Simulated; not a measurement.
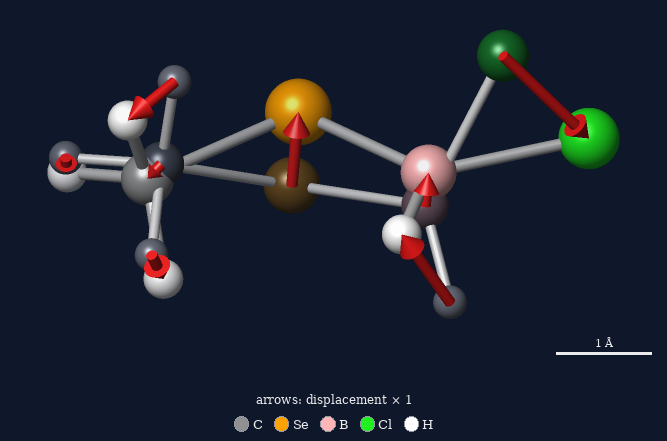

A relaxation of CH4BClSe (coarse preliminary run). The starting structure is drawn faded, the final one solid; red arrows show the displacements, at their true length. The two geometries are superimposed by the best rigid fit.

The picture is a ball-and-stick view, seen from a free direction.

The start comes from a force field.

These are results of RKS PBE-D4/def2-SVP, not measurements. Settings: force threshold 0.03 eV/Å; at most 200 steps.

> Atoms of which element are displaced furthest, and by how much?

Chlorine: up to 1.52 Å, against 1.13 Å for hydrogen.

> Describe the change and its energy.

The largest move after the best rigid fit is that of the Cl atom, 1.52 Å. Largest moves by element: Cl 1.52 Å, H 1.13 Å, Se 0.85 Å, B 0.36 Å, C 0.21 Å. Near-neighbour distances that change, for instance: B–Cl 1.880 → 1.762 Å, B–Se 2.023 → 1.919 Å, B–H 1.114 → 1.212 Å, C–Se 1.904 → 1.974 Å. Bond angles that change, for instance: C–Se–B 91.4° → 99.4°, H–C–H 102.9° → 109.8°, Cl–B–H 123.7° → 119.6°. Among other motions, groups turn about B–Se by about 90°. After 12 geometry steps the energy has fallen by 1.179 eV. Largest force component: 3.8 eV/Å at the start, 0.018 eV/Å at the end.

Run time: the run behind this (8 atoms in its input) needed 15 s of wall time on 4 threads of Arm Neoverse V1. Command: `dft run in.yaml --threads 4 --pin off --events-out ev --progress --plain --max-ram 10444MiB`. The host was shared, so the time is rough. The program was a development build.
